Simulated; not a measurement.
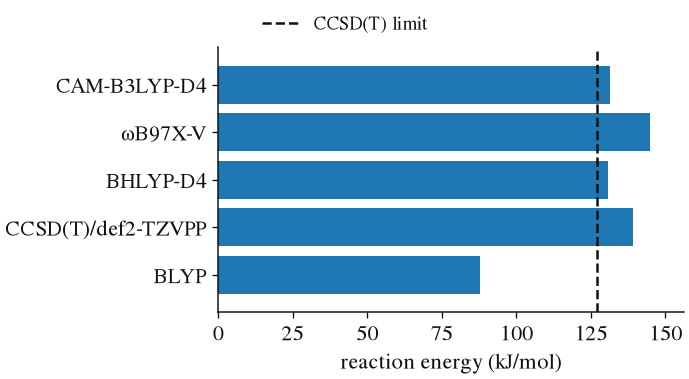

Electronic reaction energy of GeH₄SO ([OH][GeH2][SH]) → H₂O (O) + GeH₂S ([SH][GeH]) [singlet] (SMILES in brackets) at several levels (functionals in def2-TZVPP unless a basis is named), isolated molecules at PBE0-D4 triple-zeta geometries, minima by their frequencies, no zero-point or thermal terms. The line is frozen-core CCSD(T) at the basis limit (MP2 extrapolated from triple and quadruple zeta, plus CCSD(T) less MP2 in a smaller set). No dispersion term is added to BLYP. The distance of CCSD(T)/def2-TZVPP to the limit includes basis error. The limit lies 12.3 kJ/mol from CCSD(T)/def2-TZVPP, so the line itself is uncertain by a part of that.

Which level comes closest to the line (CCSD(T) limit), and which misses most?

Closest BHLYP-D4 (130.8 kJ/mol), against 127.0 kJ/mol; farthest BLYP (87.9 kJ/mol).

What range do the values span, the line included?

From 87.9 kJ/mol (BLYP) to 144.7 kJ/mol (ωB97X-V).

Known limits of this run: no scalar relativity up to krypton; outer-core shells are correlated without core-valence functions, which makes the correlated values less sure.
